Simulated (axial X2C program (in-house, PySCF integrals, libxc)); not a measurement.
# Relativistic diatomic calculation for SgN⁺

- system: SgN⁺, single determinant with Ω = 1. The distance is the PBE0 minimum at charge 1.
- method: expectation values, HF and Kohn-Sham, two-component X2C with atomic mean-field Coulomb and Gaunt terms, Sg dyall-cv3z, N dyall-av3z (cores contracted) (axial X2C program (in-house, PySCF integrals, libxc))

## The input
```
{"zs": [106, 7], "q": 1, "bas": ["dyall-cv3z", "dyall-av3z"], "r0": 1.88, "levels": ["PBE0", "HF", "r2SCAN", "LDA", "B3LYP"], "nst": 3}
```

The line is the task of a batch: nuclear charges, charge, bases, the levels to run, a first guess of the distance and further settings. This report covers the levels named above. The log is that of the reference distance, started from orbitals converged before.

Launched within a batch (the task file carries these settings):
```bash
python <driver script> task.json out
```

## Output
```
two-component X2C + atomic mean field  PBE0
basis functions 279  fitting functions 1231  grid points 5074
iter        total energy     max residual
   1     -40721.286131094     2.36e-05
   2     -40721.286131117     4.18e-05
   3     -40721.286131138     1.71e-05
   4     -40721.286131151     1.09e-05
   5     -40721.286131159     3.98e-06
   6     -40721.286131160     1.62e-06
converged
one-electron -55301.36987400  Coulomb 15050.85104833  exact exchange -159.19006369  xc functional -490.49218508  nuclear repulsion 229.88846048  atomic mean-field constant -50.97351720
```

## Expectation values by level of theory

| quantity | PBE0 | HF | r2SCAN | LDA | B3LYP |
| --- | --- | --- | --- | --- | --- |
| effective field for an electron dipole moment (GV/cm) | 241 | 393 | 230 | 203 | 220 |
| field gradient at the first nucleus (a.u.) | −13.2 | −13.4 | −13.9 | −15.2 | −13.7 |
| field gradient at the second nucleus (a.u.) | −0.793 | −1.08 | −0.724 | −0.704 | −0.793 |
| A∥/gI, first nucleus (MHz) | −27500 | −29500 | −27900 | −25500 | −26400 |
| A∥/gI, second nucleus (MHz) | −29.1 | −9.40 | −22.2 | −25.6 | −28.0 |

Each column comes from one determinant with 2 or more unpaired spinors, which can mix states, in a basis with contracted cores. The levels disagree widely: A∥/gI at the second nucleus runs from −29.1 to −9.40 MHz. They may not all have settled in the same state, and these values aren't reliable properties of the molecule.

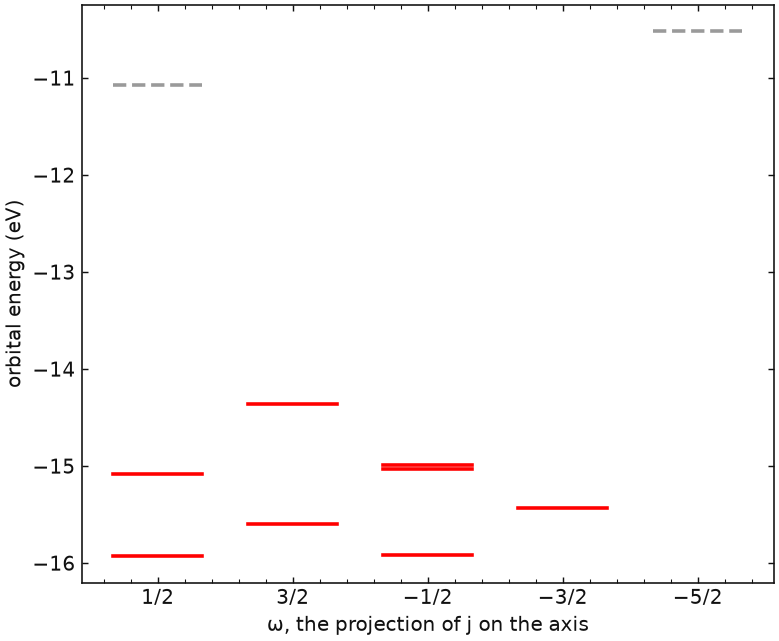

Figure 1. Orbital energies (PBE0) near the frontier at 1.71 Å, filled (solid) and empty (dashed). The highest filled spinor (3/2; 88 % Sg d, 8 % N p) lies at −14.36 eV, the lowest empty one (1/2; 51 % Sg s, 23 % Sg d) at −11.08 eV.

## Key numbers

- outcome: converged; the levels of theory disagree widely
- hardware: 1 thread of Arm Neoverse N1, 98 GiB of memory available, shared host
- wall time: 14 s
- peak memory: 0.55 GiB
